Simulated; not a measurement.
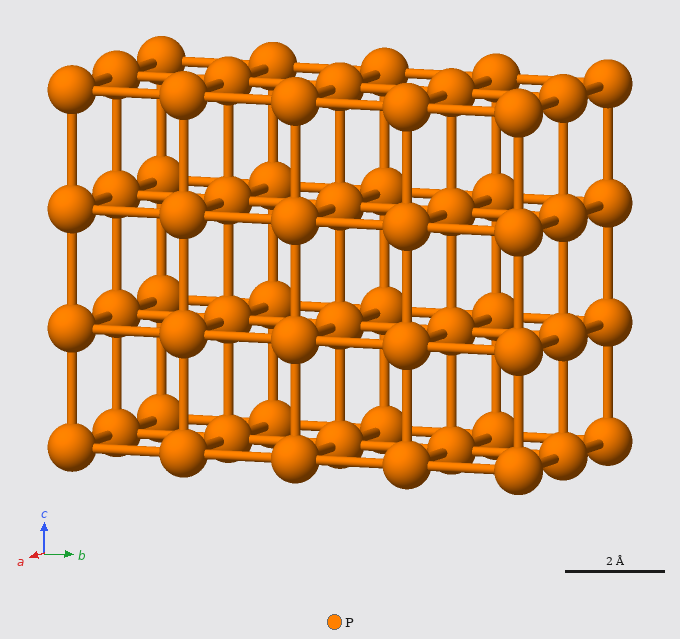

The input geometry (ball-and-stick view of the cell of the calculation, repeated 2 × 4 × 3, seen slightly off an axis). Near neighbours in the crystal (not all of them lie inside the picture): P has 6 P at 2.44 Å.

**P: single-point calculation**

System: P (Pm-3m, 1 atom in the cell).
Method: DFT, PBE, plane waves, PAW, no spin polarisation.

The structure was made by a generator, so it may or may not be a known phase.

The input:
```yaml
crystal:
  lattice:
    - [2.4448049511, 0.0, 0.0]
    - [0.0, 2.4448049511, 0.0]
    - [0.0, 0.0, 2.4448049511]
  atoms:
    - { symbol: P, position: [0.0, 0.0, 0.0] }
basis:
  ecutwfc: 420
kpoints:
  mp_grid: { grid: [22, 22, 22] }
hamiltonian:
  xc: pbe
scf:
  occupations: { method: tetrahedron_uncorrected }
output:
  forces: true
  eigenvalues: true
  stress: true
```

Hardware: 1 thread of Arm Neoverse V1, 24 GiB of memory available, shared host.

Launched with:
```bash
dft run input.yaml --threads 1 --pin off --max-ram 2048MiB --backend cpu --events-out ev --progress --plain --runs-dir out
```

What the program printed:
```
Engine: dft, aarch64-unknown-linux-gnu
Pseudopotentials: kind: paw
Pseudopotential: P, paw, valence charge 5, recommended cutoff 420 eV (normal), P.paw
Functional definition: PBE
  parameter kappa = 0.804
  parameter beta = 0.06672455060314922
  exchange = pbe_x(kappa = kappa, mu = beta*pi^2/3)
  correlation = pbe_c(beta = beta)
Crystal: 1 atoms, lattice volume = 14.613 Å³
Basis set: ecut = 420 eV, 257 PW (Γ), exchange–correlation on 36×36×36 points (8 copies of the dense FFT grid, shifted against one another)
Bands: 7, of which v1, the nominal top of the filled ones, is band 3 counted from 1 (2 counted from 0)
Symmetry: 48 space group operations
Space group: Pm-3m (ITA 221), of the structure as read, at distance tolerance 2.4e-5 Å
k-points: 364 of 10648
Non-local potential: P, projectors of the file, l = 0: 2, l = 1: 2, l = 2: 2
PAW form: soft (Blöchl's): semilocal exchange-correlation on the pseudo side does not see the compensation charge
PAW one-centre angular grid: P, 110 points (default); XC on 64 Gauss nodes
Initial density: superposition of atomic densities (neutral atoms: chi_scale 0, normalization atom), corrected by the library's trained network
Initial wavefunctions: pseudopotential atomic-orbital guess
Functional: x = pbe(κ = 0.804, μ = 0.2195149727645171), c = pbe(β = 0.06672455060314922)
SCF iter   1: F=—  HF=-755.543267 eV  |F-HF|=—  |Δ(HF+E_count)|=         —  Δρ=2.34e-3  dr2=5.87e-4  ethr=1.77e-3  ⟨swp⟩=6.3  Hψ=24709  notcnv=0
preconditioner: auto → none  [metal: no gap  n_scr=0 (ndim 8)  ℏωp=21.7 eV  f_vac=0.000]
SCF iter   2: F=—  HF=-755.543214 eV  |F-HF|=—  |Δ(HF+E_count)|=   5.26e-5  Δρ=1.04e-3  dr2=8.36e-5  ethr=1.17e-5  ⟨swp⟩=2.6  Hψ=7479  notcnv=0  defer=100
SCF iter   3: F=—  HF=-755.543235 eV  |F-HF|=—  |Δ(HF+E_count)|=   2.11e-5  Δρ=1.98e-4  dr2=3.52e-6  ethr=1.67e-6  ⟨swp⟩=2.0  Hψ=3864  notcnv=0  defer=112
iter 4 did not close the SCF: its close was put off for the readings that it lacked (scf_convergence_deferred on its scf_iter line)
SCF iter   4: F=-755.543236 eV  HF=-755.543236 eV  |F-HF|=6.44e-9  |Δ(HF+E_count)|=   8.49e-7  Δρ=1.41e-5  dr2=3.19e-8  ethr=7.04e-8  ⟨swp⟩=2.3  Hψ=4056  notcnv=0  defer=112
iter 5 did not close the SCF: its close was put off for the readings that it lacked (scf_convergence_deferred on its scf_iter line)
SCF iter   5: F=-755.543236 eV  HF=-755.543236 eV  |F-HF|=1.37e-10  |Δ(HF+E_count)|=   6.14e-9  Δρ=2.18e-6  dr2=7.23e-10  ethr=6.38e-10  ⟨swp⟩=3.0  Hψ=4837  notcnv=0  defer=112
SCF iter   6: F=-755.543236 eV  HF=-755.543236 eV  |F-HF|=5.23e-12  |Δ(HF+E_count)|=  1.71e-12  Δρ=2.14e-7  dr2=7.50e-12  ethr=1.45e-11  ⟨swp⟩=1.4  Hψ=9814  notcnv=0
SCF 1 converged in 6 iterations: F = -755.543236 eV  dr2 = 7.50e-12
  greatest PAW one-centre occupation: 0.800 electrons in one spin orbital (limit 2), on the P atom at site 0 (counted from 0), in its partial waves of l = 0
```

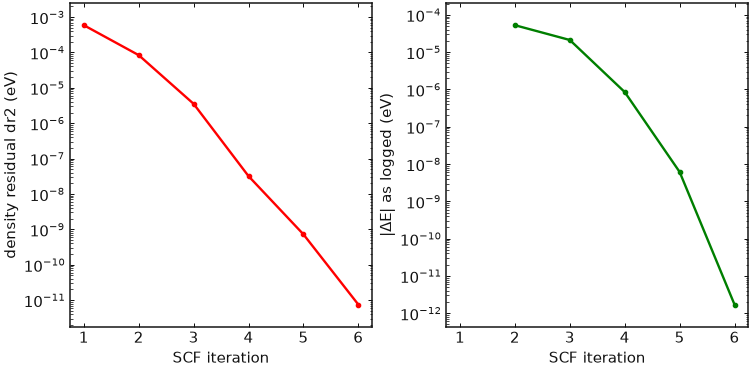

Convergence of the self-consistent field: density residual dr2 and size of the energy change against the SCF iteration. The residual falls at every step.

```
SCF converged after 6 iterations
Free energy (F): -755.543236 eV
Harris-Foulkes:  -755.543236 eV  (|F-HF|=5.23e-12)
Internal energy: -755.543228 eV  (E = F + TS)
E sigma→0 (E₀):  -755.543236 eV
Entropy (-TS):   -0.000008 eV (-0.008 meV/atom)
Fermi energy:    10.979775 eV
--- Per-component energies (eV) ---
  E_band       = 21.256098
  E_kinetic    = 71.466665
  E_local      = -25.782083  (includes V_loc(G=0)·N_el)
  E_nonlocal   = 33.248645
  E_hartree    = 5.716787
  E_xc         = -62.107318
  E_vxc        = -61.691481  (∫ρ·V_xc dr)
  E_paw        = -569.193608  (= ΣΔE_a)
  E_vpaw       = -7.419236  (= ΣTr[D̂ρ^β])
  E_aug_tail   = 0.000003  (compensation charges beyond the density's cutoff)
  E_ewald      = -208.892318
  E_smearing   = -0.000008  (= −TS)
  E_closure    = 0.000000  (closes the sum)
  Σ components = -755.543236   (vs F -755.543236, Δ=0.00e0)
--- Forces (eV/Å), atoms counted from 1 ---
  atom   1  P     -0.00000000    -0.00000000     0.00000000
  max |Σ_I F_I| component: 2.31e-33 eV/Å
--- Stress (GPa, compression-positive) ---
        0.334803      -0.000000       0.000000
        0.000000       0.334803       0.000000
        0.000000       0.000000       0.334803
  P = ⅓ Tr σ = 0.3348 GPa (3.348 kbar)
--- Band table (eV; the first three rows and the last of 364) ---
  k-point 0: bands = ["-5.4974", "15.9665", "15.9665", "15.9665", "17.6972", "17.6972", "25.2014"]
  k-point 1: bands = ["-5.4504", "14.9442", "16.0034", "16.0034", "17.7342", "18.6595", "25.3619"]
  k-point 2: bands = ["-5.3097", "13.3640", "16.1137", "16.1137", "17.8440", "20.0372", "25.8606"]
  k-point 363: bands = ["8.7866", "8.7866", "8.7866", "9.2676", "15.6232", "15.6232", "15.6232"]
```

Results in brief:

```json
{"quantity": "outcome", "value": "converged"}
{"quantity": "space group (tolerance 0.01 Å)", "value": "Pm-3m (221)"}
{"quantity": "electrons treated", "value": "5"}
{"quantity": "free energy", "value": "−755.5432 eV"}
{"quantity": "Fermi energy", "value": "10.980 eV"}
{"quantity": "gap on the k-point mesh", "value": "none (metallic)"}
{"quantity": "pressure", "value": "0.33 GPa"}
{"quantity": "largest force (length of the vector)", "value": "under 0.001 eV/Å"}
{"quantity": "wall time", "value": "3.3 s"}
{"quantity": "peak memory", "value": "0.29 GiB"}
```

Settings chosen away from the usual ones: scf.occupations.width removed; scf.occupations.method set to tetrahedron_uncorrected (from gaussian).
